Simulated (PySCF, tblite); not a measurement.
**C4H6F2SeSi: geometry, infrared bands and NMR shifts**

Wanted: the infrared bands and NMR shifts of C4H6F2SeSi (`F[C@@H]1C=C[C@@H](F)[Se][SiH2]1`), by calculation.

Programs: tblite 0.8.0 and PySCF 2.14.0, with density-fitted response routines of our own. Each step states its level of theory. These are calculated values for one molecule in the gas phase, unless marked as measured. Atoms are numbered from 0 throughout.

## (1) The molecule as given

14 atoms, charge 0, multiplicity 1; geometry from: force field or distance geometry start.

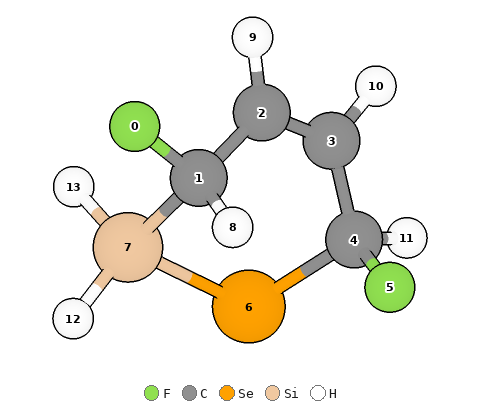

The starting geometry (fluorine green, carbon grey, selenium orange, silicon light orange, hydrogen white), atoms numbered.

## (2) Geometry optimisation with GFN2-xTB

The job: settings as JSON, then the geometry in Å.

```
{"job": {"kind": "relax", "xc": "GFN2-xTB", "basis": "xTB"}, "charge": 0, "multiplicity": 1}
F      1.493800     2.013600    -0.463200
C      0.650600     0.952400    -0.537300
C     -0.306000     1.079100     0.567100
C     -1.254500     0.205300     0.767700
C     -1.464000    -1.033200    -0.025600
F     -1.949700    -0.780200    -1.307900
Se     0.136200    -2.170100    -0.076700
Si     1.769700    -0.565600    -0.306600
H      0.202500     0.905900    -1.548300
H     -0.259200     1.951600     1.229500
H     -1.937600     0.389800     1.622300
H     -2.199300    -1.641000     0.540600
H      2.615600    -0.790000    -1.445100
H      2.501200    -0.518200     0.961300
```

Run with:

```bash
OMP_NUM_THREADS=1 python probes_run.py task.json out
```

One launch serves the whole session: the jobs run in the order shown.

Standard output:

```text
step      E/eV     max force
  0    -706.89749    1.980
  1    -706.99948    1.434
  2    -707.07457    0.732
  3    -707.11660    0.498
  4    -707.13964    0.349
  5    -707.15083    0.237
  6    -707.15670    0.194
  7    -707.16091    0.170
  8    -707.16432    0.153
  9    -707.16744    0.145
 10    -707.17038    0.142
 11    -707.17356    0.186
 12    -707.17759    0.179
 13    -707.18267    0.217
 14    -707.18823    0.253
 15    -707.19331    0.236
 16    -707.19739    0.163
 17    -707.20063    0.169
 18    -707.20323    0.142
 19    -707.20536    0.129
 20    -707.20735    0.117
 21    -707.20922    0.135
 22    -707.21073    0.099
 23    -707.21178    0.069
 24    -707.21261    0.073
 25    -707.21363    0.112
 26    -707.21499    0.126
 27    -707.21640    0.104
 28    -707.21750    0.078
 29    -707.21840    0.085
 30    -707.21925    0.108
 31    -707.21989    0.075
 32    -707.22022    0.038
 33    -707.22040    0.034
 34    -707.22057    0.047
 35    -707.22079    0.055
 36    -707.22100    0.037
 37    -707.22114    0.029
 38    -707.22128    0.029
 39    -707.22146    0.047
 40    -707.22170    0.053
 41    -707.22195    0.047
 42    -707.22216    0.040
 43    -707.22237    0.042
 44    -707.22267    0.060
 45    -707.22305    0.062
 46    -707.22339    0.041
 47    -707.22362    0.029
 48    -707.22379    0.031
 49    -707.22398    0.042
 50    -707.22423    0.041
 51    -707.22447    0.041
 52    -707.22465    0.041
 53    -707.22480    0.039
 54    -707.22492    0.036
 55    -707.22502    0.028
 56    -707.22510    0.021
 57    -707.22517    0.028
 58    -707.22526    0.030
 59    -707.22537    0.032
 60    -707.22545    0.025
 61    -707.22549    0.012
 62    -707.22550    0.009
```

Relaxation path: (not every step is listed)

```csv
step,energy from step 0 (eV),largest force (eV/Å)
0,0.0000,1.9800
1,-0.1020,1.4342
2,-0.1771,0.7320
3,-0.2191,0.4980
4,-0.2422,0.3489
5,-0.2533,0.2370
6,-0.2592,0.1943
7,-0.2634,0.1697
8,-0.2668,0.1530
12,-0.2801,0.1789
16,-0.2999,0.1629
20,-0.3099,0.1171
24,-0.3151,0.0729
28,-0.3200,0.0779
32,-0.3227,0.0385
36,-0.3235,0.0366
40,-0.3242,0.0527
44,-0.3252,0.0600
48,-0.3263,0.0310
52,-0.3272,0.0413
56,-0.3276,0.0208
57,-0.3277,0.0275
58,-0.3278,0.0304
59,-0.3279,0.0323
60,-0.3280,0.0252
61,-0.3280,0.0117
62,-0.3280,0.0093
```

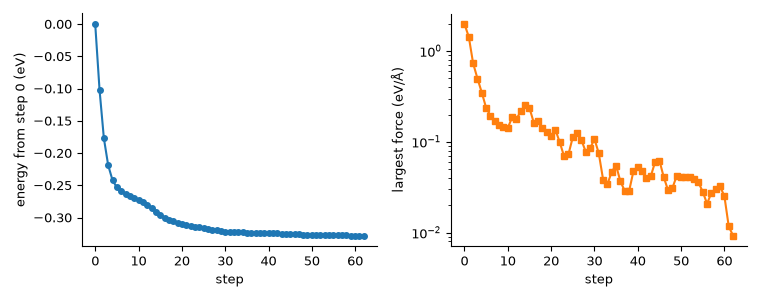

Energy and force, step by step.

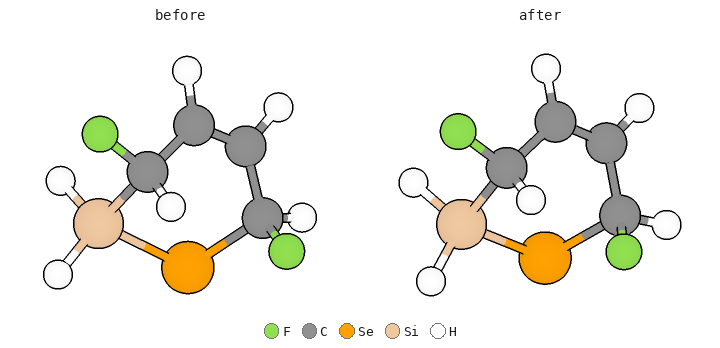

Before and after, at one scale.

Close pairs (by a distance rule), those that changed most:

```csv
bond,before (Å),after (Å),change (Å)
C4–Se6,1.964,2.027,+0.064
C1–Si7,1.900,1.946,+0.046
C3–H10,1.110,1.078,-0.031
Se6–Si7,2.301,2.271,-0.031
C2–C3,1.305,1.332,+0.027
C4–F5,1.394,1.368,-0.027
F0–C1,1.357,1.382,+0.024
Si7–H12,1.436,1.459,+0.023
```

The end geometry stands in the next job.

## (3) Vibrational analysis with GFN2-xTB

The job: settings as JSON, then the geometry in Å.

```
{"job": {"kind": "ir", "xc": "GFN2-xTB", "basis": "xTB"}, "charge": 0, "multiplicity": 1}
F      1.505817     2.066448    -0.478176
C      0.641322     0.988517    -0.492413
C     -0.359271     1.118267     0.586713
C     -1.290969     0.196970     0.828960
C     -1.437008    -1.023806     0.007150
F     -1.518671    -0.755191    -1.331541
Se     0.171136    -2.236771     0.236858
Si     1.692592    -0.637474    -0.295541
H      0.171591     0.993686    -1.481439
H     -0.264174     1.989163     1.218307
H     -1.970578     0.298548     1.659924
H     -2.308069    -1.628948     0.270799
H      2.347708    -0.920275    -1.568600
H      2.617896    -0.449607     0.816833
```

Standard output:

```text
mode    cm-1     km/mol
  1      58.4      7.34
  2     125.5      1.15
  3     176.0      5.48
  4     227.7      1.21
  5     261.8      8.05
  6     269.5      6.28
  7     299.5      5.11
  8     390.8     16.52
  9     411.0     17.86
 10     457.2     17.07
 11     476.7     36.09
 12     515.5      0.16
 13     540.3      3.99
 14     645.7    327.68
 15     660.7     36.98
 16     737.2     11.43
 17     745.3    248.44
 18     773.6      7.12
 19     891.0      2.59
 20     935.7     92.18
 21    1003.5     85.86
 22    1049.5     54.18
 23    1089.3     36.69
 24    1100.0     13.81
 25    1130.7     22.91
 26    1202.9      4.86
 27    1261.2      7.62
 28    1282.0     15.02
 29    1336.1      3.33
 30    1660.0     16.56
 31    2295.7    211.96
 32    2301.2    225.31
 33    2912.0     11.16
 34    2949.4      7.27
 35    3087.0      2.21
 36    3102.4     12.81
```

The strongest bands and the atoms that carry them (share of the mass-weighted mode):

```csv
cm⁻¹,km/mol,atoms
646,327.7,"H13 48 %, H12 39 %"
661,37.0,"C1 38 %, Si7 14 %, C3 12 %"
745,248.4,"H13 48 %, H12 47 %"
936,92.2,"C4 49 %, F5 18 %, C3 11 %"
1004,85.9,"C1 33 %, C4 18 %, C2 14 %, F0 11 %"
1050,54.2,"C1 35 %, F0 17 %, H11 17 %, C4 14 %"
2296,212.0,H12 96 %
2301,225.3,H13 96 %
```

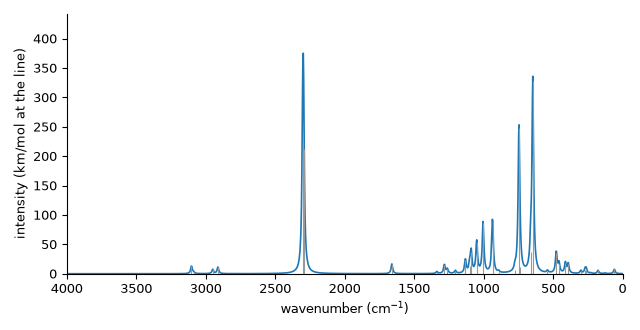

The infrared spectrum from these modes, unscaled. Lines are broadened to a width of 14 cm⁻¹ (Lorentzian).

## (4) Shielding tensors: PBE0/pcSseg-1

Settings changed since step 3:

```diff
@@ -1,2 +1,2 @@
-{"job": {"kind": "ir", "xc": "GFN2-xTB", "basis": "xTB"}, "charge": 0, "multiplicity": 1}
+{"job": {"kind": "nmr", "xc": "PBE0", "basis": "pcSseg-1"}, "charge": 0, "multiplicity": 1}
 F      1.505817     2.066448    -0.478176
```

With the program's defaults for keys left out, this is: GIAO PBE0/pcSseg-1 NMR shielding, non-relativistic, gas phase.

Standard output:

```text
coarse grid: 59896 points
cycle   1  E = -3045.5890285326  dE =  4.428e-02  |g| = 9.057e-01  |ddm| = 3.664e+00
cycle   2  E = -3045.5303203844  dE =  5.871e-02  |g| = 9.841e-01  |ddm| = 1.122e+00
cycle   3  E = -3045.6647006986  dE = -1.344e-01  |g| = 2.160e-01  |ddm| = 7.974e-01
cycle   4  E = -3045.6715419191  dE = -6.841e-03  |g| = 4.821e-02  |ddm| = 1.729e-01
cycle   5  E = -3045.6719307652  dE = -3.888e-04  |g| = 1.740e-02  |ddm| = 5.709e-02
cycle   6  E = -3045.6720080175  dE = -7.725e-05  |g| = 4.756e-03  |ddm| = 1.883e-02
cycle   7  E = -3045.6720133154  dE = -5.298e-06  |g| = 1.348e-03  |ddm| = 5.270e-03
final grid: 125272 points
cycle   8  E = -3045.6720039446  dE =  4.694e-07  |g| = 2.028e-03  |ddm| = 4.546e-03
cycle   9  E = -3045.6720020222  dE =  1.922e-06  |g| = 3.421e-03  |ddm| = 5.225e-03
cycle  10  E = -3045.6720050202  dE = -2.998e-06  |g| = 3.234e-04  |ddm| = 3.177e-03
cycle  11  E = -3045.6720050474  dE = -2.716e-08  |g| = 5.711e-05  |ddm| = 3.525e-04
cycle  12  E = -3045.6720050480  dE = -5.698e-10  |g| = 1.077e-05  |ddm| = 5.157e-05
converged SCF energy = -3045.6720050480

GIAO shielding tensors (ppm)
atom      isotropic    diamagn.    paramagn.     s11        s22        s33       span
  0 F      417.107     472.068     -54.961    374.367    429.407    447.546     73.178
  1 C       97.991     247.976    -149.985     60.188     82.011    151.774     91.586
  2 C       41.370     253.214    -211.844    -58.609     41.386    141.331    199.940
  3 C       55.345     256.514    -201.169    -40.394     52.784    153.646    194.040
  4 C       87.314     241.555    -154.240     42.250     81.925    137.767     95.516
  5 F      326.577     477.549    -150.971    255.285    298.042    426.404    171.119
  6 Se    1749.588    3000.938   -1251.350    836.843   1778.863   2633.058   1796.215
  7 Si     389.518     877.679    -488.160    363.100    386.465    418.990     55.891
  8 H       25.738      29.347      -3.610     20.652     27.797     28.765      8.113
  9 H       24.806      30.471      -5.664     22.765     24.946     26.708      3.942
 10 H       25.520      30.577      -5.057     22.842     26.177     27.541      4.699
 11 H       25.095      29.042      -3.947     21.065     23.479     30.740      9.674
 12 H       26.630      27.257      -0.627     22.474     24.326     33.090     10.616
 13 H       26.969      27.326      -0.357     22.649     24.506     33.753     11.104
```

Wall time 67 s (1 thread of Arm Neoverse N1, shared host); peak memory 1 GiB.

The references, computed at this level on geometries of the same kind, shield at (ppm): ¹H TMS 31.72, ¹³C TMS 186.9, ²⁹Si TMS 349.2, ¹⁹F CFCl3 170.9, ⁷⁷Se Me2Se 1758. Their shielding less the atom's gives the shift. The references are single molecules in the gas phase, so shifts against H2O, NH3, PH3, H3PO4 or CFCl3 are not on the usual liquid scales and can be off by tens of ppm.

```csv
atoms,environment,σ (ppm),δ (ppm)
C2,alkene CH,41.4,145.6
C3,alkene CH,55.3,131.6
C4,allylic sp3 CH bonded to F and Se,87.3,99.6
C1,allylic sp3 CH bonded to F and Si,98.0,88.9
H9,hydrogen on an alkene CH,24.81,6.91
H11,hydrogen on an allylic sp3 CH bonded to F and Se,25.09,6.62
H10,hydrogen on an alkene CH,25.52,6.20
H8,hydrogen on an allylic sp3 CH bonded to F and Si,25.74,5.98
H12,"hydrogen on a silicon bonded to C, Se, in a 6-membered ring",26.63,5.09
H13,"hydrogen on a silicon bonded to C, Se, in a 6-membered ring",26.97,4.75
F5,fluorine on an sp3 carbon,326.6,-155.6
F0,fluorine on an sp3 carbon,417.1,-246.2
Se6,"selenium bonded to C, Si, in a 6-membered ring",1750,9
Si7,"silicon bonded to C, Se, 2 H, in a 6-membered ring",389.5,-40.4
```

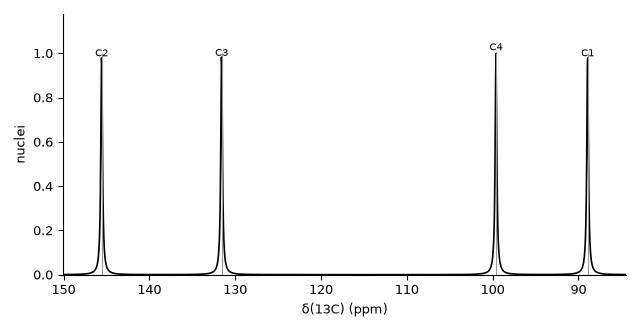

¹³C lines at the computed shifts, without couplings. Lines are broadened to a width of 0.23 ppm (Lorentzian).

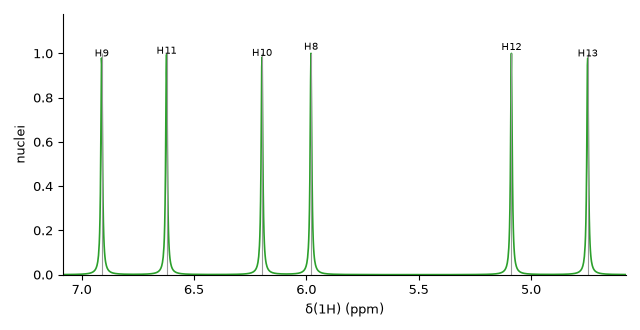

¹H lines at the computed shifts, without couplings. Lines are broadened to a width of 0.01 ppm (Lorentzian).

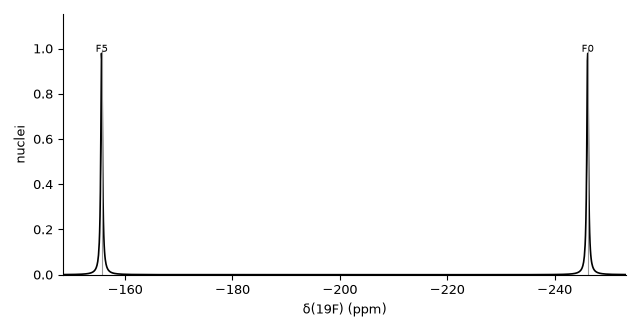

¹⁹F lines at the computed shifts, without couplings. Lines are broadened to a width of 0.36 ppm (Lorentzian).

Charges from the same density, by scheme (e):

```csv
atoms,Mulliken,IAO,Hirshfeld,ESP fit
F0,-0.33,-0.32,-0.12,-0.17
C1,-0.02,-0.08,-0.02,-0.22
C2,-0.17,-0.14,-0.04,0.00
C3,-0.09,-0.20,-0.07,-0.32
C4,0.10,0.08,0.06,0.01
F5,-0.29,-0.30,-0.09,-0.18
Se6,-0.33,-0.14,-0.07,-0.24
Si7,0.68,0.62,0.29,0.45
```

ESP fit charges:

F0 -0.17; C1 -0.22; C2 0.00; C3 -0.32; C4 0.01; F5 -0.18; Se6 -0.24; Si7 0.45; H8 0.23; H9 0.15; H10 0.17; H11 0.24; H12 -0.07; H13 -0.05

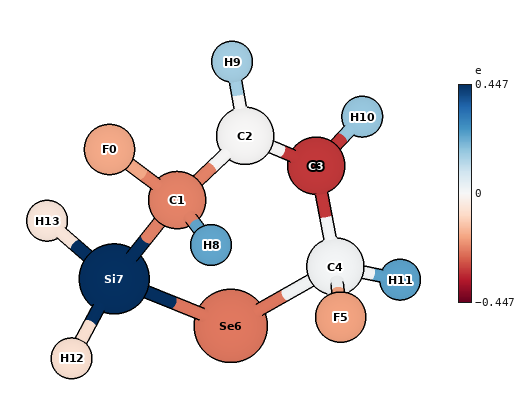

ESP fit charges, as colours on the atoms.

Mayer bond orders: F0–C1 0.83, C1–C2 1.05, C2–C3 1.83, C3–C4 1.00, C4–F5 0.88, C4–Se6 1.00, Se6–Si7 0.94, Si7–C1 0.84.

Ring of atoms C1, C2, C3, C4, Se6, Si7: NICS(0) -4.2, NICS(1) -4.5, NICS(1)zz -4.1 ppm (means of both faces).

The fields below are evaluated on a grid from the run's orbitals.

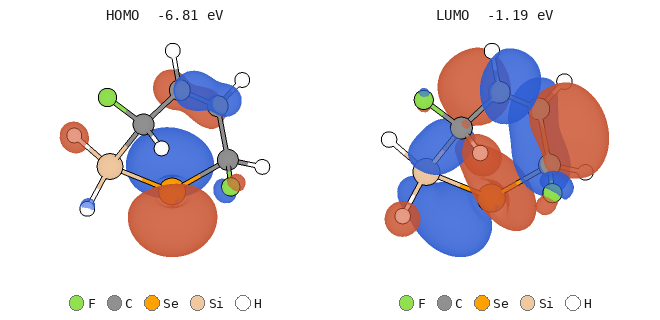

PBE0/pcSseg-1 orbitals near the gap, drawn at the value that encloses 70 % of each; the two colours are the two signs.

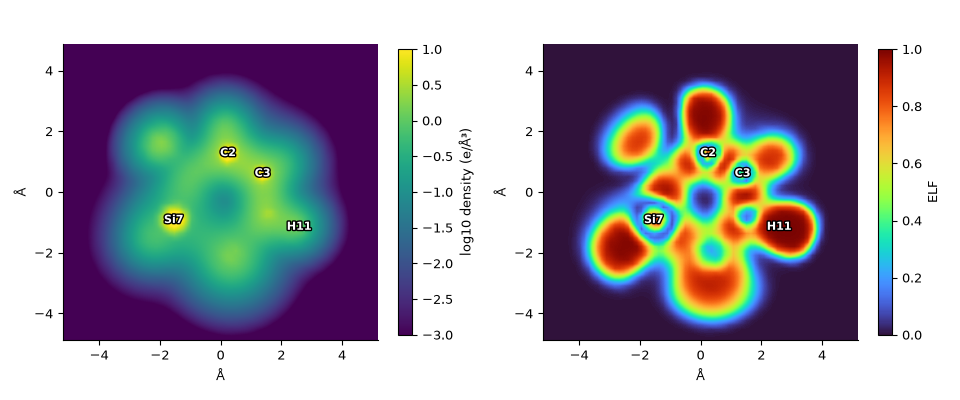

Density (left) and ELF (right) in a plane through or near 4 of the atoms.

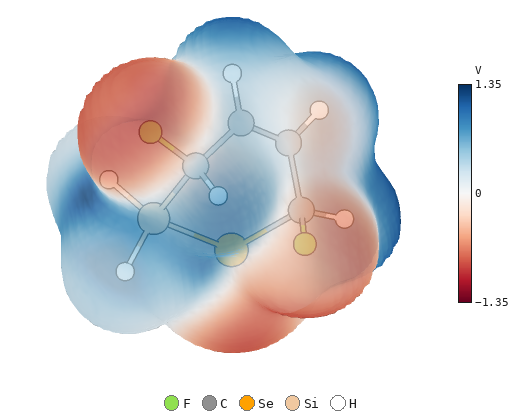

Electrostatic potential on the surface of density 0.002 e/bohr³; red is low, blue high. It runs from -0.85 V near F0 to 1.35 V near H11.

## (5) Results

| quantity | value |
| --- | --- |
| strongest single infrared mode (GFN2-xTB) | 646 cm⁻¹, 328 km/mol |
| zero-point energy (GFN2-xTB) | 54.8 kcal/mol |
| ¹³C shifts against TMS (PBE0/pcSseg-1) | 145.6, 131.6, 99.6, 88.9 ppm |
| ¹H shifts against TMS (PBE0/pcSseg-1) | 6.91, 6.62, 6.20, 5.98, 5.09, 4.75 ppm |
| ¹⁹F shifts against CFCl3 (PBE0/pcSseg-1) | -155.6, -246.2 ppm |
| ⁷⁷Se shifts against Me2Se (PBE0/pcSseg-1) | 9 ppm |
| ²⁹Si shifts against TMS (PBE0/pcSseg-1) | -40.4 ppm |
| surface potential, least and greatest | -0.85 V and 1.35 V |

**Reading.** Relaxing lowered the energy by 0.328 eV in 62 steps; the close pair that moved most is C4–Se6, from 1.964 to 2.027 Å. All 36 modes are real, so the xTB geometry is a minimum. The strongest single mode, at 646 cm⁻¹, moves mainly H13 and H12. Unscaled tight-binding wavenumbers are off by several per cent, some by more. Its intensities can rank the bands wrongly. At PBE0/pcSseg-1: The largest span, 1796 ppm, is at Se6, where the paramagnetic term is -1251 ppm. At PBE0/pcSseg-1, counted by nearest atom on the grid, the HOMO lies on Se6 71 %; C2, C3 about 6 % each, the LUMO on Se6 22 %; C2 19 %. Spin-orbit coupling is left out, which matters for shieldings and couplings at and beside the heavy atoms.
